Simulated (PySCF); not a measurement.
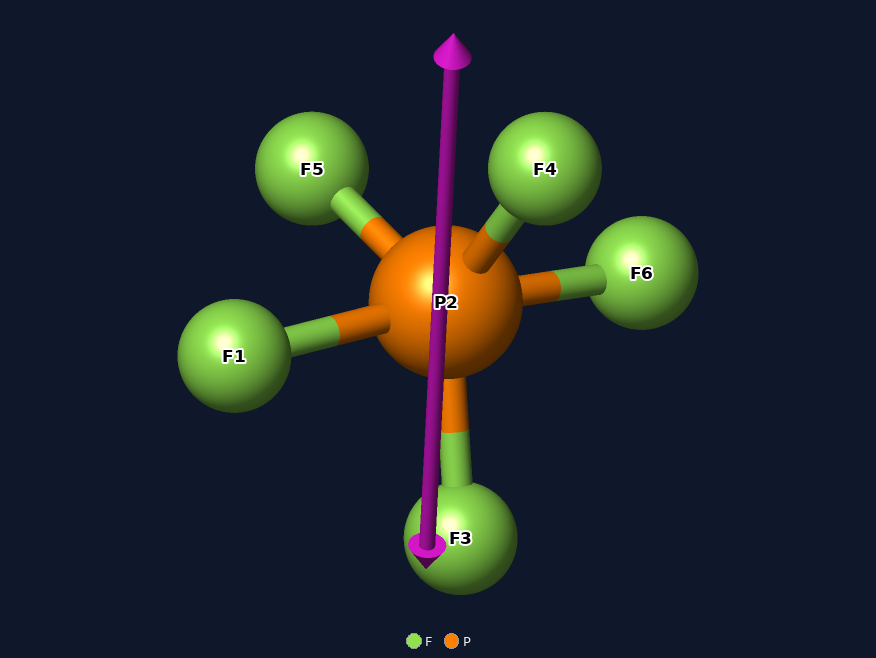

The double arrow shows the direction of the transition dipole to excited singlet state 3 (its length means nothing). Geometry: a frame of a GFN2-xTB molecular-dynamics simulation, not a minimum. Properties computed with TDDFT PBE0/def2-SVPD, vertical, gas phase, core orbitals frozen in the response (PySCF 2.14.0).

Question. Give its energy, strength and character.

Answer. 10.22 eV (121 nm), oscillator strength 0.015, mainly HOMO−2 → LUMO (weight 0.95); transition dipole 0.62 D.

Run time: the TDDFT PBE0/def2-SVPD run behind this (6 atoms in its input) needed 24 s on one thread (processor not recorded).
